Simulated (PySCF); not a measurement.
# 2,2,2-trifluoroethyl methyl ether (C₃H₅F₃O): NMR shifts at several levels of theory, part 2 of 2

PySCF 2.14.0. Atoms count from 0. The steps go on from the part before.

### 8 Nuclear shieldings: PBE0/cc-pVTZ

Job settings and geometry (Å):

```
{"job": {"kind": "nmr", "xc": "PBE0", "basis": "cc-pVTZ", "pop": true}, "charge": 0, "multiplicity": 1}
C      1.716540    -0.069425    -0.172836
O      0.572270    -0.014868    -0.983721
C     -0.547274     0.556841    -0.405494
C     -1.376333    -0.422217     0.405935
F     -2.458828     0.197741     0.887247
F     -0.697140    -0.915190     1.449410
F     -1.783955    -1.454327    -0.328293
H      2.546661    -0.406784    -0.807952
H      1.607599    -0.771800     0.670453
H      1.969223     0.928604     0.233977
H     -0.301456     1.409801     0.256162
H     -1.199895     0.927492    -1.211205
```

Method: GIAO PBE0/cc-pVTZ NMR shielding, non-relativistic, gas phase.

What it wrote:

```text
coarse grid: 10704 points
cycle   1  E = -491.6073295915  dE =  1.056e+00  |g| = 9.894e-01  |ddm| = 6.414e+00
cycle   2  E = -491.4103220989  dE =  1.970e-01  |g| = 1.523e+00  |ddm| = 2.609e+00
cycle   3  E = -491.7639330534  dE = -3.536e-01  |g| = 7.124e-02  |ddm| = 1.590e+00
cycle   4  E = -491.7644093208  dE = -4.763e-04  |g| = 5.136e-02  |ddm| = 1.421e-01
cycle   5  E = -491.7648268583  dE = -4.175e-04  |g| = 9.878e-03  |ddm| = 6.362e-02
cycle   6  E = -491.7648409965  dE = -1.414e-05  |g| = 2.773e-03  |ddm| = 1.430e-02
cycle   7  E = -491.7648425657  dE = -1.569e-06  |g| = 3.883e-04  |ddm| = 4.623e-03
final grid: 106504 points
cycle   8  E = -491.7588294607  dE = -8.644e-05  |g| = 1.084e-02  |ddm| = 8.443e-02
cycle   9  E = -491.7588108376  dE =  1.862e-05  |g| = 1.531e-02  |ddm| = 3.019e-02
cycle  10  E = -491.7588494274  dE = -3.859e-05  |g| = 1.152e-03  |ddm| = 1.681e-02
cycle  11  E = -491.7588496896  dE = -2.621e-07  |g| = 3.061e-04  |ddm| = 2.167e-03
cycle  12  E = -491.7588497076  dE = -1.798e-08  |g| = 1.034e-04  |ddm| = 5.045e-04
cycle  13  E = -491.7588497089  dE = -1.334e-09  |g| = 2.601e-05  |ddm| = 1.254e-04
cycle  14  E = -491.7588497090  dE = -1.053e-10  |g| = 4.846e-06  |ddm| = 3.367e-05
converged SCF energy = -491.7588497090

GIAO shielding tensors (ppm)
atom      isotropic    diamagn.    paramagn.     s11        s22        s33       span
  0 C      127.008     242.381    -115.373     92.028    104.484    184.513     92.486
  1 O      328.079     388.973     -60.894    311.669    313.605    358.961     47.292
  2 C      115.821     246.518    -130.697     90.760    102.023    154.679     63.919
  3 C       55.631     241.966    -186.335     50.167     55.537     61.189     11.022
  4 F      264.383     467.431    -203.049    180.890    267.108    345.150    164.261
  5 F      264.423     473.538    -209.115    185.214    264.962    343.093    157.879
  6 F      267.975     469.201    -201.226    181.703    275.392    346.830    165.127
  7 H       27.755      29.166      -1.411     24.103     25.315     33.848      9.745
  8 H       27.458      30.360      -2.902     22.908     26.923     32.542      9.634
  9 H       28.333      29.956      -1.623     24.915     26.114     33.970      9.055
 10 H       28.110      31.400      -3.289     24.473     28.641     31.217      6.744
 11 H       27.483      29.788      -2.305     23.379     27.568     31.503      8.124
```

Wall time 38 s (1 thread of Arm Neoverse V1, shared host); peak memory 0.96 GiB.

In short: δ C3 131.7, C2 71.5, C0 60.3, O1 6.8, H10 3.49, H7 3.44 ppm (means over like atoms).

### 9 Nuclear shieldings: PBE0/aug-cc-pVDZ

Same as in step 8 but for these lines:

```diff
@@ -1,2 +1,2 @@
-{"job": {"kind": "nmr", "xc": "PBE0", "basis": "cc-pVTZ", "pop": true}, "charge": 0, "multiplicity": 1}
+{"job": {"kind": "nmr", "xc": "PBE0", "basis": "aug-cc-pVDZ", "pop": true}, "charge": 0, "multiplicity": 1}
 C      1.716540    -0.069425    -0.172836
```

Method: GIAO PBE0/aug-cc-pVDZ NMR shielding, non-relativistic, gas phase.

What it wrote:

```text
coarse grid: 10704 points
cycle   1  E = -491.4879987794  dE =  1.087e+00  |g| = 9.091e-01  |ddm| = 6.592e+00
cycle   2  E = -491.3113484534  dE =  1.767e-01  |g| = 1.387e+00  |ddm| = 2.826e+00
cycle   3  E = -491.6330156585  dE = -3.217e-01  |g| = 7.243e-02  |ddm| = 1.722e+00
cycle   4  E = -491.6336012522  dE = -5.856e-04  |g| = 4.739e-02  |ddm| = 1.492e-01
cycle   5  E = -491.6339867122  dE = -3.855e-04  |g| = 9.225e-03  |ddm| = 6.274e-02
cycle   6  E = -491.6340006021  dE = -1.389e-05  |g| = 2.539e-03  |ddm| = 1.548e-02
cycle   7  E = -491.6340020049  dE = -1.403e-06  |g| = 3.094e-04  |ddm| = 4.464e-03
final grid: 106504 points
cycle   8  E = -491.6390708868  dE = -3.595e-05  |g| = 9.891e-03  |ddm| = 1.131e-01
cycle   9  E = -491.6390548723  dE =  1.601e-05  |g| = 1.392e-02  |ddm| = 3.334e-02
cycle  10  E = -491.6390897232  dE = -3.485e-05  |g| = 1.063e-03  |ddm| = 1.739e-02
cycle  11  E = -491.6390899773  dE = -2.540e-07  |g| = 2.307e-04  |ddm| = 1.945e-03
cycle  12  E = -491.6390899867  dE = -9.397e-09  |g| = 9.491e-05  |ddm| = 3.686e-04
cycle  13  E = -491.6390899880  dE = -1.334e-09  |g| = 2.126e-05  |ddm| = 1.311e-04
cycle  14  E = -491.6390899881  dE = -8.276e-11  |g| = 4.261e-06  |ddm| = 3.575e-05
converged SCF energy = -491.6390899881

GIAO shielding tensors (ppm)
atom      isotropic    diamagn.    paramagn.     s11        s22        s33       span
  0 C      137.840     204.295     -66.455    103.414    116.170    193.937     90.524
  1 O      332.011     366.121     -34.109    315.847    317.597    362.590     46.743
  2 C      126.343     219.669     -93.326    102.401    112.060    164.568     62.167
  3 C       69.053     234.746    -165.694     64.514     68.049     74.596     10.083
  4 F      273.918     473.462    -199.543    194.162    275.218    352.375    158.214
  5 F      272.980     470.816    -197.836    196.710    276.319    345.910    149.200
  6 F      278.294     470.463    -192.170    195.284    285.483    354.114    158.830
  7 H       27.696      30.429      -2.733     24.002     25.297     33.790      9.788
  8 H       27.392      26.217       1.175     22.813     26.839     32.525      9.712
  9 H       28.265      25.368       2.897     24.837     26.052     33.907      9.070
 10 H       28.048      25.724       2.324     24.443     28.532     31.170      6.727
 11 H       27.420      27.721      -0.301     23.317     27.443     31.500      8.184
```

It took 24 s on 1 thread of Arm Neoverse V1, shared host; peak memory 0.94 GiB.

In short: δ C3 126.1, C2 68.8, C0 57.3, O1 3.9, H10 3.66, H7 3.61 ppm (means over like atoms).

### 10 Shielding tensors: PBE0/IGLO-III

Same as in step 9 but for these lines:

```diff
@@ -1,2 +1,2 @@
-{"job": {"kind": "nmr", "xc": "PBE0", "basis": "aug-cc-pVDZ", "pop": true}, "charge": 0, "multiplicity": 1}
+{"job": {"kind": "nmr", "xc": "PBE0", "basis": "IGLO-III", "pop": true}, "charge": 0, "multiplicity": 1}
 C      1.716540    -0.069425    -0.172836
```

Level: GIAO PBE0/IGLO-III NMR shielding, non-relativistic, gas phase.

What it wrote:

```text
coarse grid: 10704 points
cycle   1  E = -491.6201994171  dE =  1.072e+00  |g| = 9.952e-01  |ddm| = 2.326e+00
cycle   2  E = -491.4156935573  dE =  2.045e-01  |g| = 1.542e+00  |ddm| = 1.015e+00
cycle   3  E = -491.7787641408  dE = -3.631e-01  |g| = 7.656e-02  |ddm| = 6.262e-01
cycle   4  E = -491.7792448961  dE = -4.808e-04  |g| = 5.715e-02  |ddm| = 5.203e-02
cycle   5  E = -491.7797565541  dE = -5.117e-04  |g| = 1.048e-02  |ddm| = 2.578e-02
cycle   6  E = -491.7797721778  dE = -1.562e-05  |g| = 2.941e-03  |ddm| = 5.909e-03
cycle   7  E = -491.7797739190  dE = -1.741e-06  |g| = 4.426e-04  |ddm| = 1.735e-03
final grid: 106504 points
cycle   8  E = -491.7901221474  dE = -1.152e-04  |g| = 9.878e-03  |ddm| = 5.775e-02
cycle   9  E = -491.7901076063  dE =  1.454e-05  |g| = 1.369e-02  |ddm| = 9.064e-03
cycle  10  E = -491.7901386524  dE = -3.105e-05  |g| = 1.189e-03  |ddm| = 5.143e-03
cycle  11  E = -491.7901389047  dE = -2.523e-07  |g| = 4.094e-04  |ddm| = 9.138e-04
cycle  12  E = -491.7901389388  dE = -3.408e-08  |g| = 1.209e-04  |ddm| = 2.642e-04
cycle  13  E = -491.7901389406  dE = -1.836e-09  |g| = 2.717e-05  |ddm| = 4.802e-05
cycle  14  E = -491.7901389407  dE = -1.149e-10  |g| = 5.295e-06  |ddm| = 1.243e-05
converged SCF energy = -491.7901389407

GIAO shielding tensors (ppm)
atom      isotropic    diamagn.    paramagn.     s11        s22        s33       span
  0 C      122.030     248.210    -126.179     85.721     98.768    181.602     95.882
  1 O      324.587     378.807     -54.220    307.086    309.580    357.096     50.009
  2 C      110.411     251.466    -141.055     84.823     96.236    150.174     65.351
  3 C       49.937     250.365    -200.427     44.348     49.977     55.487     11.140
  4 F      258.948     460.457    -201.509    173.714    260.425    342.705    168.991
  5 F      257.360     466.910    -209.550    176.441    259.556    336.083    159.642
  6 F      263.096     462.383    -199.287    174.449    270.277    344.562    170.113
  7 H       27.773      27.679       0.094     24.076     25.409     33.833      9.757
  8 H       27.451      30.264      -2.813     22.889     26.930     32.534      9.645
  9 H       28.328      29.535      -1.206     24.940     26.092     33.954      9.015
 10 H       28.060      31.126      -3.066     24.436     28.586     31.159      6.724
 11 H       27.445      28.616      -1.172     23.327     27.500     31.507      8.180
```

It took 41 s on 1 thread of Arm Neoverse V1, shared host; peak memory 1.1 GiB.

In short: δ C3 133.8, C2 73.4, C0 61.7, O1 2.6, H10 3.62, H7 3.52 ppm (means over like atoms).

### 11 NMR shieldings: PBE0/pcSseg-0

Same as in step 10 but for these lines:

```diff
@@ -1,2 +1,2 @@
-{"job": {"kind": "nmr", "xc": "PBE0", "basis": "IGLO-III", "pop": true}, "charge": 0, "multiplicity": 1}
+{"job": {"kind": "nmr", "xc": "PBE0", "basis": "pcSseg-0", "pop": true}, "charge": 0, "multiplicity": 1}
 C      1.716540    -0.069425    -0.172836
```

Method: GIAO PBE0/pcSseg-0 NMR shielding, non-relativistic, gas phase.

What it wrote:

```text
coarse grid: 10704 points
cycle   1  E = -490.3513799953  dE =  1.082e+00  |g| = 9.046e-01  |ddm| = 3.322e+00
cycle   2  E = -490.1848745547  dE =  1.665e-01  |g| = 1.389e+00  |ddm| = 2.072e+00
cycle   3  E = -490.5166811139  dE = -3.318e-01  |g| = 3.813e-02  |ddm| = 1.189e+00
cycle   4  E = -490.5167532849  dE = -7.217e-05  |g| = 3.560e-02  |ddm| = 5.710e-02
cycle   5  E = -490.5169760746  dE = -2.228e-04  |g| = 3.902e-03  |ddm| = 2.968e-02
cycle   6  E = -490.5169785513  dE = -2.477e-06  |g| = 1.116e-03  |ddm| = 4.892e-03
final grid: 106504 points
cycle   7  E = -490.4193189269  dE = -1.809e-05  |g| = 5.762e-03  |ddm| = 1.950e-02
cycle   8  E = -490.4193159214  dE =  3.006e-06  |g| = 7.150e-03  |ddm| = 9.838e-03
cycle   9  E = -490.4193250110  dE = -9.090e-06  |g| = 7.902e-04  |ddm| = 5.858e-03
cycle  10  E = -490.4193251188  dE = -1.078e-07  |g| = 9.077e-05  |ddm| = 7.824e-04
cycle  11  E = -490.4193251204  dE = -1.601e-09  |g| = 4.295e-05  |ddm| = 1.413e-04
cycle  12  E = -490.4193251208  dE = -3.936e-10  |g| = 9.164e-06  |ddm| = 4.505e-05
converged SCF energy = -490.4193251208

GIAO shielding tensors (ppm)
atom      isotropic    diamagn.    paramagn.     s11        s22        s33       span
  0 C      129.347     246.544    -117.196     92.763    107.148    188.131     95.368
  1 O      350.438     396.397     -45.959    323.458    341.455    386.400     62.942
  2 C      116.250     244.237    -127.986     87.750    105.485    155.516     67.766
  3 C       45.232     246.216    -200.983     40.260     43.716     51.721     11.461
  4 F      269.119     473.121    -204.002    186.574    284.927    335.856    149.282
  5 F      274.151     477.096    -202.945    189.406    288.346    344.700    155.294
  6 F      269.726     474.302    -204.575    181.316    292.371    335.492    154.175
  7 H       28.608      28.183       0.425     24.262     26.174     35.388     11.126
  8 H       28.835      28.600       0.235     23.956     28.356     34.191     10.235
  9 H       29.629      28.675       0.954     25.893     27.335     35.657      9.764
 10 H       29.341      28.553       0.788     25.185     29.965     32.872      7.687
 11 H       28.159      27.972       0.187     23.415     28.326     32.736      9.321
```

Wall time 5.9 s (1 thread of Arm Neoverse V1, shared host); peak memory 0.47 GiB.

Key values: δ C3 148.3, C2 77.3, C0 64.2, O1 -12.6, H10 4.08, H7 3.81 ppm (means over like atoms).

### 12 Nuclear shieldings: PBE0/pcSseg-2

Same as in step 11 but for these lines:

```diff
@@ -1,2 +1,2 @@
-{"job": {"kind": "nmr", "xc": "PBE0", "basis": "pcSseg-0", "pop": true}, "charge": 0, "multiplicity": 1}
+{"job": {"kind": "nmr", "xc": "PBE0", "basis": "pcSseg-2", "pop": true}, "charge": 0, "multiplicity": 1}
 C      1.716540    -0.069425    -0.172836
```

With the program's defaults for keys left out, this is: GIAO PBE0/pcSseg-2 NMR shielding, non-relativistic, gas phase.

What it wrote:

```text
coarse grid: 10704 points
cycle   1  E = -491.6250742245  dE =  1.060e+00  |g| = 9.963e-01  |ddm| = 2.243e+00
cycle   2  E = -491.4248853302  dE =  2.002e-01  |g| = 1.524e+00  |ddm| = 1.079e+00
cycle   3  E = -491.7835182106  dE = -3.586e-01  |g| = 7.766e-02  |ddm| = 6.863e-01
cycle   4  E = -491.7841034843  dE = -5.853e-04  |g| = 5.297e-02  |ddm| = 5.745e-02
cycle   5  E = -491.7845491194  dE = -4.456e-04  |g| = 1.061e-02  |ddm| = 2.703e-02
cycle   6  E = -491.7845654631  dE = -1.634e-05  |g| = 2.860e-03  |ddm| = 6.772e-03
cycle   7  E = -491.7845671545  dE = -1.691e-06  |g| = 3.982e-04  |ddm| = 2.072e-03
final grid: 106504 points
cycle   8  E = -491.7804219463  dE = -1.106e-04  |g| = 9.441e-03  |ddm| = 3.836e-02
cycle   9  E = -491.7804082545  dE =  1.369e-05  |g| = 1.324e-02  |ddm| = 9.818e-03
cycle  10  E = -491.7804381298  dE = -2.988e-05  |g| = 1.113e-03  |ddm| = 5.793e-03
cycle  11  E = -491.7804383690  dE = -2.392e-07  |g| = 3.494e-04  |ddm| = 9.547e-04
cycle  12  E = -491.7804383931  dE = -2.414e-08  |g| = 1.053e-04  |ddm| = 2.540e-04
cycle  13  E = -491.7804383945  dE = -1.414e-09  |g| = 2.689e-05  |ddm| = 4.894e-05
cycle  14  E = -491.7804383947  dE = -1.056e-10  |g| = 5.075e-06  |ddm| = 1.569e-05
converged SCF energy = -491.7804383947

GIAO shielding tensors (ppm)
atom      isotropic    diamagn.    paramagn.     s11        s22        s33       span
  0 C      121.595     241.252    -119.657     85.131     98.291    181.363     96.233
  1 O      325.860     386.758     -60.897    308.084    311.287    358.211     50.127
  2 C      110.138     244.973    -134.835     84.387     95.864    150.164     65.777
  3 C       48.966     240.735    -191.768     43.475     48.956     54.469     10.994
  4 F      260.451     466.111    -205.660    176.279    262.198    342.877    166.598
  5 F      258.866     471.097    -212.232    179.020    261.487    336.091    157.071
  6 F      264.414     467.456    -203.042    176.852    272.087    344.304    167.452
  7 H       27.643      28.281      -0.638     23.982     25.194     33.755      9.773
  8 H       27.365      30.183      -2.818     22.827     26.846     32.422      9.595
  9 H       28.243      29.619      -1.376     24.854     26.020     33.855      9.001
 10 H       27.991      31.178      -3.187     24.365     28.491     31.115      6.750
 11 H       27.347      29.030      -1.682     23.206     27.367     31.470      8.264
```

Run time: 55 s. Hardware: 1 thread of Arm Neoverse V1, shared host; peak memory 1.2 GiB.

In short: δ C3 135.2, C2 74.0, C0 62.5, O1 2.3, H10 3.58, H7 3.49 ppm (means over like atoms).

### 13 Comparing the runs: NMR shifts

Shifts (ppm), means over like atoms, with basis size and wall time:

```
               run     C3    C2    C0    H7   H10     O1     F4  functions   time
       PBE0/6-31G*  123.2  67.7  56.9  3.40  3.39  -12.2  -87.1        108  9.5 s
PBE0/6-311+G(2d,p)  129.1  70.5  59.5  3.50  3.61    2.9  -87.3        219   25 s
     PBE0/def2-SVP  127.4  67.2  56.3  3.24  3.28    1.0  -72.6        123  9.9 s
    PBE0/def2-TZVP  132.9  72.0  60.8  3.47  3.54    5.3  -83.3        247   30 s
      PBE0/cc-pVDZ  126.7  68.9  57.0  3.28  3.23    6.9  -83.7        123   11 s
      PBE0/cc-pVTZ  131.7  71.5  60.3  3.44  3.49    6.8  -83.0        280   38 s
  PBE0/aug-cc-pVDZ  126.1  68.8  57.3  3.61  3.66    3.9  -80.9        206   24 s
     PBE0/IGLO-III  133.8  73.4  61.7  3.52  3.62    2.6  -85.2        295   41 s
     PBE0/pcSseg-0  148.3  77.3  64.2  3.81  4.08  -12.6  -92.6         73  5.9 s
     PBE0/pcSseg-2  135.2  74.0  62.5  3.49  3.58    2.3  -85.4        322   55 s
```

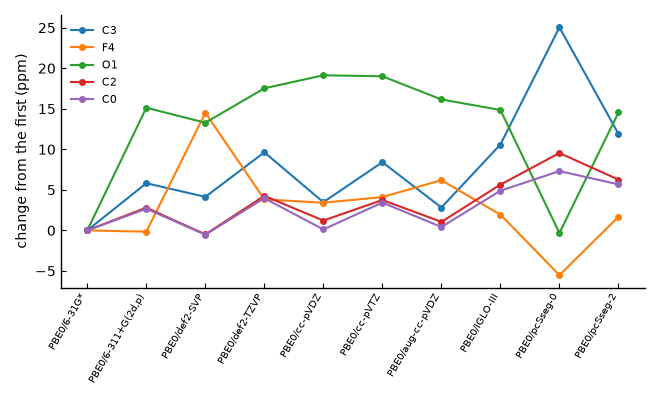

How five of the tabulated atoms move from run to run.

### 14 Outcome

What follows sums up all 2 parts.

| quantity | value |
| --- | --- |
| point group | C1 |
| rotational constants (main isotopes) | 4.65, 1.82, 1.76 GHz |
| 13C shifts against TMS (PBE0/6-31G*) | 123.2, 67.7, 56.9 ppm |
| 1H shifts against TMS (PBE0/6-31G*, means over atoms taken as alike) | 3.40, 3.39 ppm |
| 17O shifts against H2O (PBE0/6-31G*) | -12.2 ppm |
| 19F shifts against CFCl3 (PBE0/6-31G*, means over atoms taken as alike) | -87.1 ppm |
| range of the shift of C3 | 123.2 to 148.3 ppm |

What this shows: Single values in the summary come from the first run of each kind that ended normally (PBE0/6-31G*), which need not be the best level. The optimisation took 15 steps and gained 0.155 eV; among the close pairs (by a distance rule), C0–O1 changed most, from 1.444 to 1.404 Å. At PBE0/6-31G*: Shielding is most anisotropic at F4, F5, F6 (span 143 ppm, paramagnetic term -186 ppm). In ppm, C3 moves most: its shift spreads over 25.0 ppm, from 123.2 (PBE0/6-31G*) to 148.3 (PBE0/pcSseg-0).
